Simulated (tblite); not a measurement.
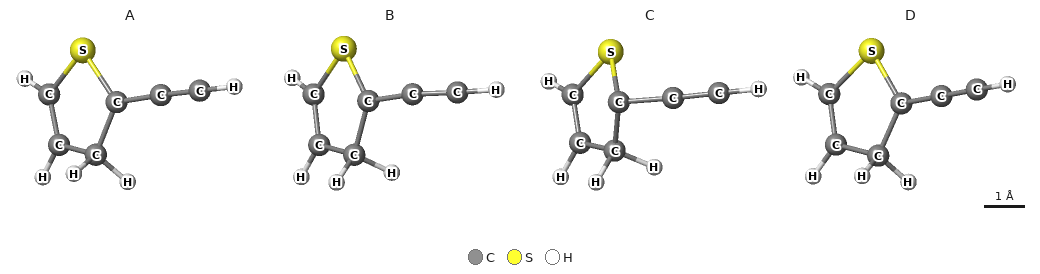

4 geometries from one relaxation of C₆H₅S (multiplicity 2), in shuffled order. Style: ball-and-stick. Shown from a free direction.

The calculation used GFN2-xTB geometry optimisation, gas phase (tblite). 

Order the frames from highest to lowest energy.

Answer. C, B, A, D. They are steps 0, 8, 22, 62, at +30.5 kcal/mol, +5.54 kcal/mol, +0.94 kcal/mol relative to the last. A C atom moves most after the best rigid fit: 0.85 Å. Largest moves by element: C 0.85 Å, H 0.64 Å, S 0.15 Å. Some distances before and after: C–S 1.847 → 1.742 Å, C–C 1.451 → 1.366 Å, C–S 1.821 → 1.748 Å, C–H 1.122 → 1.077 Å. Among the angles between lasting bonds that change: C–C–C 107.8° → 125.0°, C–C–S 106.3° → 122.3°, C–C–S 98.2° → 112.7°. Over 62 geometry steps the energy falls by 30.5 kcal/mol. Cost: 0.34 s on 1 thread of Arm Neoverse V1 (shared host).
